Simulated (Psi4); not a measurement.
# Run report: BH$_{2}$O$_{2}$F, field calculation (part 2 of 2)

BH$_{2}$O$_{2}$F, SMILES OB(O)F; SCS-OMP2/6-31G*, RHF, in an applied electric field (Psi4 1.11). The geometry comes from this level: PBE0-D4/def2-TZVP.

Geometry of the input (Å):
```
O  -0.4775  0.9710  -0.2084
B  -0.0238  -0.3075  -0.1065
O  0.9894  -0.6352  0.7261
F  -0.5731  -1.2806  -0.8332
H  -1.1989  1.0661  -0.8343
H  1.3260  0.1222  1.2100
```

The program's output, continued
```
  MBIS_SPHERICAL_POINTS         => (empty)
  MOGRAD_DAMPING                => (empty)
  MOLDEN_WITH_VIRTUAL           => (empty)
  MO_MAXITER                    => (empty)
  MO_READ                       => (empty)
  MO_STEP_MAX                   => (empty)
  MO_WRITE                      => (empty)
  MP2_OS_SCALE                  => (empty)
  MP2_SOS_SCALE                 => (empty)
  MP2_SOS_SCALE2                => (empty)
  MP2_SS_SCALE                  => (empty)
  MP2_TYPE                      => CONV            !
  MP_TYPE                       => (empty)
  NAT_ORBS                      => (empty)
  NUM_FROZEN_DOCC               => (empty)
  NUM_FROZEN_UOCC               => (empty)
  NUM_GPUS                      => (empty)
  OCC_ORBS_PRINT                => (empty)
  OEPROP                        => (empty)
  OPT_METHOD                    => (empty)
  ORBITAL_OPTIMIZER_PACKAGE     => (empty)
  ORB_OPT                       => TRUE            !
  ORB_RESP_SOLVER               => (empty)
  ORTH_TYPE                     => (empty)
  OS_SCALE                      => (empty)
  PARENT_SYMMETRY               => (empty)
  PCG_BETA_TYPE                 => (empty)
  PCG_CONVERGENCE               => (empty)
  PCG_MAXITER                   => (empty)
  PCM                           => (empty)
  PE                            => (empty)
  PRINT                         => (empty)
  PRINT_NOONS                   => (empty)
  PROPERTIES                    => (empty)
  PROPERTIES_ORIGIN             => (empty)
  PUREAM                        => (empty)
  QC_MODULE                     => (empty)
  RAS1                          => (empty)
  RAS2                          => (empty)
  RAS3                          => (empty)
  RAS4                          => (empty)
  RELATIVISTIC                  => (empty)
  RELAXED                       => (empty)
  REMP_A                        => (empty)
  RESTRICTED_DOCC               => (empty)
  RESTRICTED_UOCC               => (empty)
  RMS_MOGRAD_CONVERGENCE        => (empty)
  R_CONVERGENCE                 => (empty)
  SCF_TYPE                      => DIRECT          !
  SCREENING                     => (empty)
  SCS_TYPE                      => (empty)
  SOCC                          => (empty)
  SOS_TYPE                      => (empty)
  SPIN_SCALE_TYPE               => SCS             !
  SS_SCALE                      => (empty)
  SYMMETRIZE                    => (empty)
  TPDM_ABCD_TYPE                => (empty)
  WFN                           => (empty)
  WFN_TYPE                      => OMP2            !
  WRITER_FILE_LABEL             => (empty)
  ZORA_BASIS_TOLERANCE          => (empty)
  ZORA_NR_DEBUG                 => (empty)
  ZORA_PRUNING_SCHEME           => (empty)
  ZORA_RADIAL_POINTS            => (empty)
  ZORA_SPHERICAL_POINTS         => (empty)

 ==============================================================================
 ==============================================================================
 ==============================================================================

                             OMP2 (OO-MP2)

 ==============================================================================
 ==============================================================================
 ==============================================================================

	'Level shifting' was removed from OCC in 1.4. Contact a developer for more information.

	For this energy convergence, default RMS orbital gradient is:     3.16e-07
	For this energy convergence, default MAX orbital gradient is:     2.00e-06
	MO spaces per irreps...

	IRREP   FC    OCC   VIR  FV
	==============================
	   A     0    16    48    0
	==============================

	Memory is   1600 MB
	Cost of iabc is      8 MB
	Cost of abcd is     40 MB
	Switching to the incore algorithm for iabc..
	Switching to the incore algorithm for abcd..

	Computing MP2 energy using SCF MOs (Canonical MP2)...
	==============================================================================
	Nuclear Repulsion Energy (a.u.)    :   114.48527217484678
	SCF Energy (a.u.)                  :  -275.18669667237771
	REF Energy (a.u.)                  :  -275.18669667221269
	Alpha-Alpha Contribution (a.u.)    :    -0.08389761821909
	Alpha-Beta Contribution (a.u.)     :    -0.44538228972085
	Beta-Beta Contribution (a.u.)      :    -0.08389761821909
	Scaled_SS Correlation Energy (a.u.):    -0.05593174547939
	Scaled_OS Correlation Energy (a.u.):    -0.53445874766502
	SCS-MP2 Total Energy (a.u.)        :  -275.77708716535710
	SOS-MP2 Total Energy (a.u.)        :  -275.76569364884978
	SCSN-MP2 Total Energy (a.u.)       :  -275.48201628834391
	SCS-MP2-VDW Total Energy (a.u.)    :  -275.84068362127448
	SOS-PI-MP2 Total Energy (a.u.)     :  -275.81023187782188
	MP2 Correlation Energy (a.u.)      :    -0.61317752615903
	MP2 Total Energy (a.u.)            :  -275.79987419837170
	==============================================================================

	Number of independent-pairs: 768

 ==============================================================================
 ================ Performing OMP2 iterations... ===============================
 ==============================================================================
	            Minimizing MP2-L Functional
	            ---------------------------
 Iter       E_total           DE           RMS MO Grad      MAX MO Grad      RMS T2
 ----    ---------------    ----------     -----------      -----------     ----------
   1     -275.8055003090     -5.63e-03       2.06e-03         1.27e-02        1.57e-05
   2     -275.8065610807     -1.06e-03       1.16e-03         1.63e-02        2.12e-06
   3     -275.8069496016     -3.89e-04       4.16e-04         4.16e-03        3.06e-06
   4     -275.8063293146      6.20e-04       1.05e-04         1.12e-03        8.64e-07
   5     -275.8070992793     -7.70e-04       8.99e-05         1.51e-03        1.22e-07
   6     -275.8068710417      2.28e-04       6.90e-06         4.65e-05        8.34e-08
   7     -275.8069831614     -1.12e-04       1.22e-05         2.09e-04        1.24e-08
   8     -275.8069707411      1.24e-05       2.82e-06         4.29e-05        8.92e-09
   9     -275.8069802773     -9.54e-06       1.78e-06         2.94e-05        4.22e-09
  10     -275.8069822375     -1.96e-06       8.82e-07         1.25e-05        1.11e-09
  11     -275.8069830788     -8.41e-07       2.58e-07         3.47e-06        7.09e-10
  12     -275.8069839641     -8.85e-07       1.67e-07         2.62e-06        3.38e-10
  13     -275.8069840683     -1.04e-07       4.74e-08         4.99e-07        9.01e-11

 ==============================================================================
 ======================== OMP2 ITERATIONS ARE CONVERGED =======================
 ==============================================================================

	Computing MP2 energy using optimized MOs...
	==============================================================================
	Nuclear Repulsion Energy (a.u.)    :   114.48527217484678
	SCF Energy (a.u.)                  :  -275.18669667237771
	REF Energy (a.u.)                  :  -275.17890055794021
	Alpha-Alpha Contribution (a.u.)    :    -0.08637575701335
	Alpha-Beta Contribution (a.u.)     :    -0.45533223943555
	Beta-Beta Contribution (a.u.)      :    -0.08637575701335
	Scaled_SS Correlation Energy (a.u.):    -0.05758383800890
	Scaled_OS Correlation Energy (a.u.):    -0.54639868732266
	SCS-MP2 Total Energy (a.u.)        :  -275.78288308327177
	SOS-MP2 Total Energy (a.u.)        :  -275.72529924526287
	SCSN-MP2 Total Energy (a.u.)       :  -275.48294322262723
	SCS-MP2-VDW Total Energy (a.u.)    :  -275.84810158143108
	SOS-PI-MP2 Total Energy (a.u.)     :  -275.81636569314998
	MP2 Correlation Energy (a.u.)      :    -0.62808375346226
	MP2 Total Energy (a.u.)            :  -275.80698431140246
	==============================================================================

	==============================================================================
	================ OMP2 FINAL RESULTS ==========================================
	==============================================================================
	Nuclear Repulsion Energy (a.u.)    :   114.48527217484678
	SCF Energy (a.u.)                  :  -275.18669667237771
	REF Energy (a.u.)                  :  -275.17890055794021
	SCS-OMP2 Total Energy (a.u.)       :  -275.78288308327177
	SOS-OMP2 Total Energy (a.u.)       :  -275.72529924526287
	OMP2 Correlation Energy (a.u.)     :    -0.62028739591676
	Eomp2 - Eref (a.u.)                :    -0.62808351035426
	OMP2 Total Energy (a.u.)           :  -275.80698406829447
	==============================================================================

	total time  =          4 seconds =       0.07 minutes

  Variable Map:
  ----------------------------------------------------------------------------
  "CURRENT CORRELATION ENERGY"            =>      -0.596186410894
  "CURRENT ENERGY"                        =>    -275.782883083272
  "CURRENT REFERENCE ENERGY"              =>    -275.186696672378
  "DD SOLVATION ENERGY"                   =>       0.000000000000
  "HF KINETIC ENERGY"                     =>     274.478189924354
  "HF POTENTIAL ENERGY"                   =>    -549.664886596732
  "HF TOTAL ENERGY"                       =>    -275.186696672378
  "HF VIRIAL RATIO"                       =>       2.002581286142
  "MP2 CORRELATION ENERGY"                =>      -0.613177525994
  "MP2 DOUBLES ENERGY"                    =>      -0.613177526159
  "MP2 OPPOSITE-SPIN CORRELATION ENERGY"  =>      -0.445382289721
  "MP2 SAME-SPIN CORRELATION ENERGY"      =>      -0.167795236438
  "MP2 SINGLES ENERGY"                    =>       0.000000000000
  "MP2 TOTAL ENERGY"                      =>    -275.799874198372
  "NUCLEAR REPULSION ENERGY"              =>     114.485272174847
  "OMP2 CORRELATION ENERGY"               =>      -0.620287395917
  "OMP2 OPPOSITE-SPIN CORRELATION ENERGY" =>      -0.455332239436
  "OMP2 REFERENCE CORRECTION ENERGY"      =>       0.007796114437
  "OMP2 SAME-SPIN CORRELATION ENERGY"     =>      -0.172751514027
  "OMP2 TOTAL ENERGY"                     =>    -275.806984068294
  "ONE-ELECTRON ENERGY"                   =>    -608.607098858019
  "PCM POLARIZATION ENERGY"               =>       0.000000000000
  "PE ENERGY"                             =>       0.000000000000
  "SCF ITERATION ENERGY"                  =>    -275.186696672378
  "SCF ITERATIONS"                        =>      27.000000000000
  "SCF TOTAL ENERGY"                      =>    -275.186696672378
  "SCS(N)-MP2 CORRELATION ENERGY"         =>      -0.295319615966
  "SCS(N)-MP2 TOTAL ENERGY"               =>    -275.482016288344
  "SCS-MP2 CORRELATION ENERGY"            =>      -0.590390492979
  "SCS-MP2 TOTAL ENERGY"                  =>    -275.777087165357
  "SCS-MP2-VDW CORRELATION ENERGY"        =>      -0.653986948897
  "SCS-MP2-VDW TOTAL ENERGY"              =>    -275.840683621274
  "SCS-OMP2 CORRELATION ENERGY"           =>      -0.596186410894
  "SCS-OMP2 TOTAL ENERGY"                 =>    -275.782883083272
  "SOS-MP2 CORRELATION ENERGY"            =>      -0.578996976472
  "SOS-MP2 TOTAL ENERGY"                  =>    -275.765693648850
  "SOS-OMP2 CORRELATION ENERGY"           =>      -0.538602572885
  "SOS-OMP2 TOTAL ENERGY"                 =>    -275.725299245263
  "SOS-PI-MP2 CORRELATION ENERGY"         =>      -0.623535205444
  "SOS-PI-MP2 TOTAL ENERGY"               =>    -275.810231877822
  "TWO-ELECTRON ENERGY"                   =>     218.935130010794

  Array Variable Map:
  ----------------------------------------------------------------------------
  "CURRENT DIPOLE"                        =>      -0.230081595661 ... -0.042216249407 1 by 3
  "SCF DIPOLE"                            =>      -0.230081595661 ... -0.042216249407 1 by 3
  "SCF TOTAL ENERGIES"                    =>    -275.186696305066 ... -275.186696672378 1 by 11

    Psi4 run time: 0:00:06.21
```

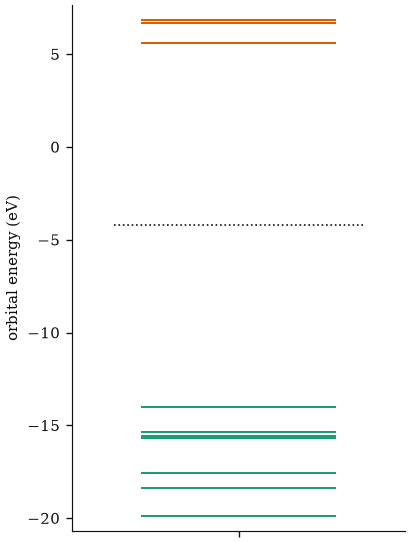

Fig. 1: Orbital energies near the frontier (SCF reference); the dotted line parts filled from empty levels, and levels within 0.02 eV of each other stand side by side. Highest filled −14.01 eV, lowest empty 5.62 eV, 19.63 eV apart.

Summary

| quantity | value |
| --- | --- |
| outcome | converged |
| total energy | −275.782883 hartree |
| SCF energy | −275.186697 hartree |
| MP2 energy | −275.799874 hartree |
| correlation energy | −0.596186 hartree |
| basis functions | 64 |
| HOMO of the SCF reference | −14.01 eV |
| LUMO of the SCF reference | 5.62 eV |
| wall time | 6.9 s |
| peak memory | 0.28 GiB |

Settings noted for this run: damping_percentage set to 10; level_shift set to 0.5.

Hardware used: one thread of AMD EPYC 9R45 (Zen 5). The host was shared with other jobs.
